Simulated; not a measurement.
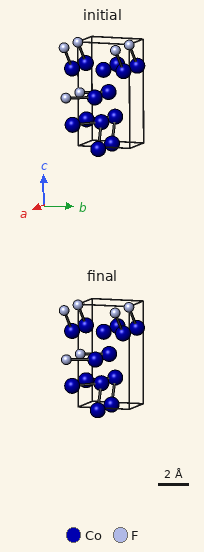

The structure of solid Co₃F (built on the Cu3Au (L1_2)_221 type) (coarse preliminary run) before (top) and after (bottom) a relaxation, at one scale.

The picture is a ball-and-stick view of the cell of the calculation, repeated 2 × 1 × 1 with one cell outlined, seen slightly off an axis.

Level of theory: DFT PBE, scalar-relativistic, plane waves, PAW.

Input
```yaml
crystal:
  lattice:
    - [0.0394147494, 3.6672561572, 0.0557296795]
    - [-0.0342542113, 0.0557296795, 3.683754922]
    - [7.1889178005, 0.0788294989, -0.0685084226]
  atoms:
    - { symbol: Co, position: [0.5266487617, 0.4655318622, 0.5042440626], spin: 2.28 }
    - { symbol: Co, position: [0.4658278991, 0.5107690375, 0.0057111939], spin: 2.28 }
    - { symbol: Co, position: [0.0263731283, 0.4565148387, 0.2406092165], spin: 2.28 }
    - { symbol: Co, position: [0.0186342205, 0.5012019152, 0.7446955935], spin: 2.28 }
    - { symbol: Co, position: [0.4936014748, 0.0221040361, 0.2277228696], spin: 2.28 }
    - { symbol: Co, position: [0.5137715122, 0.0239681967, 0.7714216773], spin: 2.28 }
    - { symbol: F, position: [-0.0212284927, 0.0252578179, 0.5110141142], spin: 0.15 }
    - { symbol: F, position: [-0.0236285038, -0.0053477043, -0.0054187276], spin: 0.15 }
basis:
  ecutwfc: 420
kpoints:
  mp_grid: { grid: [6, 6, 4] }
hamiltonian:
  xc: pbe
scf:
  occupations: { method: gaussian, width: 0.1 }
output:
  forces: true
  stress: true
  eigenvalues: true
  populations: true
magnetization:
  spin_polarized: true
relax:
  adjacent_minimum: "off"
  f_tol: 0.015
  max_steps: 120
  cell: { stress_tol: 0.15 }
```

Run as
```bash
dft run input.yaml --threads 1 --pin off --max-ram 2560MiB --backend cpu --events-out ev --progress --plain --runs-dir out
```

> Describe what moved and what it gained.

The run was cut off at its time limit before the relaxation converged, so the last structure is only a point on the way. After 1 geometry step the energy has fallen by 17.6 meV per atom. Largest force component: 0.52 eV/Å at the start, 0.44 eV/Å at the end. Pressure: −2.39 GPa at the start and −0.04 GPa at the end. Co5 moves most relative to the cell: 0.052 Å along [3 −3 2]. By element the largest moves are Co 0.052 Å, F 0.040 Å. The volume changes by −2.4 %, with a 3.668 → 3.652 Å (−0.4 %), b 3.684 → 3.652 Å (−0.9 %), c 7.190 → 7.107 Å (−1.1 %), α 91.1° → 90.7°, β 88.8° → 89.2°, γ 88.3° → 88.5°. Near-neighbour distances that change, for instance: Co3–Co5 2.308 → 2.340 Å, Co6–F8 2.362 → 2.331 Å, Co2–Co3 2.325 → 2.339 Å, Co2–Co6 2.437 → 2.449 Å. The space group stays P1 (No. 1). Cost: 5 min on 1 thread of Intel(R) Xeon(R) 6975P-C (Granite Rapids), with other jobs on the host, peak memory 1 GiB.
